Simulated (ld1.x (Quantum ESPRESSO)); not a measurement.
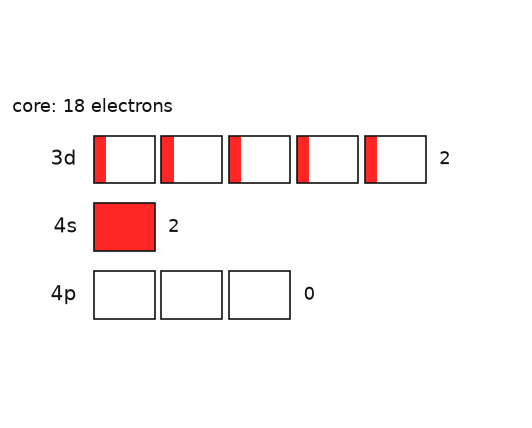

The valence shells of the reference configuration: a box for each of the 2l + 1 orbitals, shaded by the share of the shell that is filled, with the electron count at the right.

**Ti: pseudopotential generation**

System: titanium (Ti, Z = 22), core [Ar], reference valence 3d2 4s2 4p0, valence charge 4.
Method: PAW potential, PW91, scalar-relativistic, made with ld1.x (Quantum ESPRESSO) 7.5.

The input:
```
 &input
   title='Ti', zed=22., rel=1, dft='PW91', iswitch=3,
   config='[Ar] 3d2 4s2 4p0',
   nld=3, rlderiv=3.40, eminld=-2.0, emaxld=5.0, deld=0.02
 /
 &inputp
   pseudotype=3, lpaw=.true., tm=.true., lloc=-1, rcloc=2.35,
   nlcc=.true., rcore=1.90,
   which_augfun='BESSEL', rmatch_augfun=1.65,
   file_pseudopw='Ti.UPF', file_wfcaegen='ae.wfc', file_wfcncgen='nc.wfc', file_beta='beta', file_chi='chi', file_wfcusgen='us.wfc'
 /
6
4S  1  0   2.00   0.00  1.75  2.40  0.0
4S  1  0   0.00   1.65  1.75  2.40  0.0
4P  2  1   0.00   0.00  2.95  3.15  0.0
4P  2  1   0.00   0.85  2.95  3.15  0.0
3D  3  2   2.00   0.00  1.55  1.90  0.0
3D  3  2   0.00   1.45  1.55  1.90  0.0
 &test
   configts(1)='3d2 4s2 4p0'
 /
```

Hardware: 1 CPU thread, shared host.

Command:
```bash
ld1.x < Ti.in > Ti.out
```

Log:
```
     Program LD1 v.7.5
     --------------------------- All-electron run ----------------------------

     Ti
     scalar relativistic calculation

     atomic number is 22.00
     dft =PW91   lsd =0 sic =0 latt =0  beta=0.20 tr2=1.0E-14
     Exchange-correlation= PW91
                           (   1   4   2   2   0   0   0)
     mesh =1177 r(mesh) = 100.37945 a.u. xmin = -7.00 dx = 0.01250
     1 Ry =  13.60569312 eV, c = 137.03599908

     n l     nl                  e(Ry)          e(Ha)          e(eV)
     1 0     1S 1( 2.00)      -357.9569      -178.9785     -4870.2519
     2 0     2S 1( 2.00)       -39.4746       -19.7373      -537.0795
     2 1     2P 1( 6.00)       -32.6740       -16.3370      -444.5527
     3 0     3S 1( 2.00)        -4.6040        -2.3020       -62.6408
     3 1     3P 1( 6.00)        -2.8594        -1.4297       -38.9034
     3 2     3D 1( 2.00)        -0.3176        -0.1588        -4.3208
     4 0     4S 1( 2.00)        -0.3313        -0.1656        -4.5074
     4 1     4P 1( 0.00)        -0.1105        -0.0552        -1.5032

     final scf error:  4.9E-15 reached in  33 iterations

     Etot =   -1707.652590 Ry,    -853.826295 Ha,  -23233.797097 eV

     Ekin =    1721.979905 Ry,     860.989953 Ha,   23428.730155 eV
     Encl =   -4059.213689 Ry,   -2029.606845 Ha,  -55228.415777 eV
     Eh   =     713.960840 Ry,     356.980420 Ha,    9713.932087 eV
     Exc  =     -84.379645 Ry,     -42.189823 Ha,   -1148.043561 eV

     normalization and overlap integrals

     s(1S/1S) =  1.000000  <r> =   0.0696  <r2> =    0.0065  r(max) =   0.0455
     s(2S/2S) =  1.000000  <r> =   0.3250  <r2> =    0.1249  r(max) =   0.2682
     s(2P/2P) =  1.000000  <r> =   0.2899  <r2> =    0.1037  r(max) =   0.2196
     s(3S/3S) =  1.000000  <r> =   1.0069  <r2> =    1.1700  r(max) =   0.8685
     s(3P/3P) =  1.000000  <r> =   1.0858  <r2> =    1.3906  r(max) =   0.9016
     s(3D/3D) =  1.000000  <r> =   1.6144  <r2> =    3.5586  r(max) =   0.9841
     s(4S/4S) =  1.000000  <r> =   3.5076  <r2> =   14.2152  r(max) =   2.9196
     s(4P/4P) =  1.000000  <r> =   4.8931  <r2> =   28.2346  r(max) =   3.7960

     ------------------------ End of All-electron run ------------------------

     --------------------- Generating PAW atomic setup --------------------

      Generating local potential from pseudized AE potential:
      Matching radius rcloc =   2.3500

      Local pseudo, rcloc= 2.361 Estimated cut-off energy=     4.34 Ry

      Computing core charge for nlcc:

       r > 1.91 : true rho core
       r < 1.91 : rho core = a sin(br)/r    a=   1.41  b=   1.43

      Integrated core pseudo-charge :   2.35
      Wfc-us  4S rcutus= 2.420  Estimated cut-off energy=    20.57 Ry
      Wfc-us  4S rcutus= 2.420  Estimated cut-off energy=    10.19 Ry
      Wfc-us  4P rcutus= 3.187  Estimated cut-off energy=     7.14 Ry
      Wfc-us  4P rcutus= 3.187  Estimated cut-off energy=     9.02 Ry
      Wfc-us  3D rcutus= 1.885  Estimated cut-off energy=    32.36 Ry
      Wfc-us  3D rcutus= 1.885  Estimated cut-off energy=    57.72 Ry

     Required augmentation: BESSEL   radius:    1.650000
     Suggested rho cutoff for augmentation:  35.88 Ry

     Estimated PAW energy =  -87.627863 Ryd

     The PAW screened D coefficients
     0.13398    -0.64615     0.00000     0.00000     0.00000     0.00000
    -0.64615     0.56960     0.00000     0.00000     0.00000     0.00000
     0.00000     0.00000     0.10993     0.16667     0.00000     0.00000
     0.00000     0.00000     0.16667     0.25717     0.00000     0.00000
     0.00000     0.00000     0.00000     0.00000    -1.26085    -1.13842
     0.00000     0.00000     0.00000     0.00000    -1.13842    -2.36180

     The PAW descreened D coefficients (US)
    -2.45141     0.33590     0.00000     0.00000     0.00000     0.00000
     0.33590     0.46489     0.00000     0.00000     0.00000     0.00000
     0.00000     0.00000     0.04652     0.04670     0.00000     0.00000
     0.00000     0.00000     0.04670     0.04281     0.00000     0.00000
     0.00000     0.00000     0.00000     0.00000     0.56700    -0.30665
     0.00000     0.00000     0.00000     0.00000    -0.30665    -2.29591

     ------------------- End of pseudopotential generation -------------------

     --------------------------- All-electron run ----------------------------

     Ti
     scalar relativistic calculation

     atomic number is 22.00
     dft = SLA  PW   GGX  GGC   lsd =0 sic =0 latt =0  beta=0.20 tr2=1.0E-14
     Exchange-correlation=  SLA  PW   GGX  GGC
                           (   1   4   2   2   0   0   0)
     mesh =1177 r(mesh) = 100.37945 a.u. xmin = -7.00 dx = 0.01250
     1 Ry =  13.60569312 eV, c = 137.03599908

     n l     nl                  e(Ry)          e(Ha)          e(eV)
     1 0     1S 1( 2.00)      -357.9569      -178.9785     -4870.2519
     2 0     2S 1( 2.00)       -39.4746       -19.7373      -537.0795
     2 1     2P 1( 6.00)       -32.6740       -16.3370      -444.5527
     3 0     3S 1( 2.00)        -4.6040        -2.3020       -62.6408
     3 1     3P 1( 6.00)        -2.8594        -1.4297       -38.9034
     3 2     3D 1( 2.00)        -0.3176        -0.1588        -4.3208
     4 0     4S 1( 2.00)        -0.3313        -0.1656        -4.5074
     4 1     4P 1( 0.00)        -0.1105        -0.0552        -1.5032

     final scf error:  4.9E-15 reached in  33 iterations

     Etot =   -1707.652590 Ry,    -853.826295 Ha,  -23233.797097 eV

     Ekin =    1721.979905 Ry,     860.989953 Ha,   23428.730155 eV
     Encl =   -4059.213689 Ry,   -2029.606845 Ha,  -55228.415777 eV
     Eh   =     713.960840 Ry,     356.980420 Ha,    9713.932087 eV
     Exc  =     -84.379645 Ry,     -42.189823 Ha,   -1148.043561 eV

     normalization and overlap integrals

     s(1S/1S) =  1.000000  <r> =   0.0696  <r2> =    0.0065  r(max) =   0.0455
     s(2S/2S) =  1.000000  <r> =   0.3250  <r2> =    0.1249  r(max) =   0.2682
     s(2P/2P) =  1.000000  <r> =   0.2899  <r2> =    0.1037  r(max) =   0.2196
     s(3S/3S) =  1.000000  <r> =   1.0069  <r2> =    1.1700  r(max) =   0.8685
     s(3P/3P) =  1.000000  <r> =   1.0858  <r2> =    1.3906  r(max) =   0.9016
     s(3D/3D) =  1.000000  <r> =   1.6144  <r2> =    3.5586  r(max) =   0.9841
     s(4S/4S) =  1.000000  <r> =   3.5076  <r2> =   14.2152  r(max) =   2.9196
     s(4P/4P) =  1.000000  <r> =   4.8931  <r2> =   28.2346  r(max) =   3.7960

     ------------------------ End of All-electron run ------------------------

     Computing logarithmic derivative in   3.41346

       Warning: n=1, l=0 expected 0 nodes, found 1
       Setting wfc to zero for this iteration
       (This warning will only be printed once per wavefunction)

       Zero norm: self consistency problem; state:  2 (l=  0, j=0.0)
       Zero norm: self consistency problem; state:  2 (l=  0, j=0.0)

       Warning: n=3, l=2 expected 0 nodes, found 1
       Setting wfc to zero for this iteration
       (This warning will only be printed once per wavefunction)

       Zero norm: self consistency problem; state:  1 (l=  2, j=0.0)
       Zero norm: self consistency problem; state:  2 (l=  0, j=0.0)
       Zero norm: self consistency problem; state:  2 (l=  0, j=0.0)
       Zero norm: self consistency problem; state:  1 (l=  2, j=0.0)

 %%%%%%%%%%%%%%%%%%%%%%%%%%%%%%%%%%%%%%%%%%%%%%%%%%%%%%%%%%%%%%%%%%%%%%%%%%%%%%
     Error in routine new_paw_hamiltonian (1):
     negative rho
 %%%%%%%%%%%%%%%%%%%%%%%%%%%%%%%%%%%%%%%%%%%%%%%%%%%%%%%%%%%%%%%%%%%%%%%%%%%%%%

     stopping ...
```

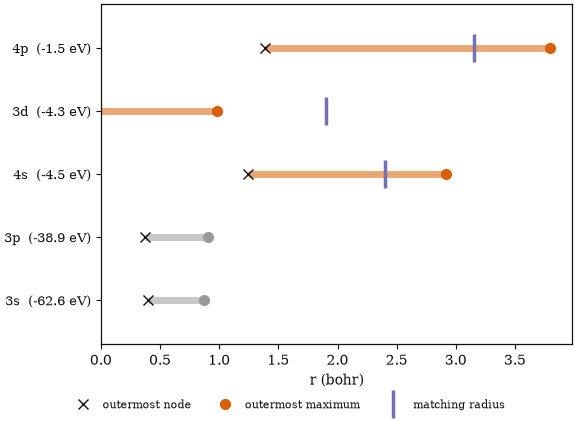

Outer shells of the all-electron reference atom: each bar runs from the outermost node (or the nucleus) to the outermost maximum of u(r); the tick is the radius chosen for the pseudo-wave. Shells without a tick have no pseudo-wave of their own. Levels, nodes and maxima are from ld1.x, scalar-relativistic.

- Radii against the shells: 4s: 2.40 bohr, between node and maximum; 3d: 1.90 bohr, outside the maximum; 4p: 3.15 bohr, between node and maximum.

What the run reported:

| quantity | value |
| --- | --- |
| outcome | ended with an error |
| wall time | 0.53 s |

Diagnosis:

The generator stopped with the message “new_paw_hamiltonian: negative rho”. In words: the spherical valence density built from the smooth waves and the augmentation charge turned negative at some radius.
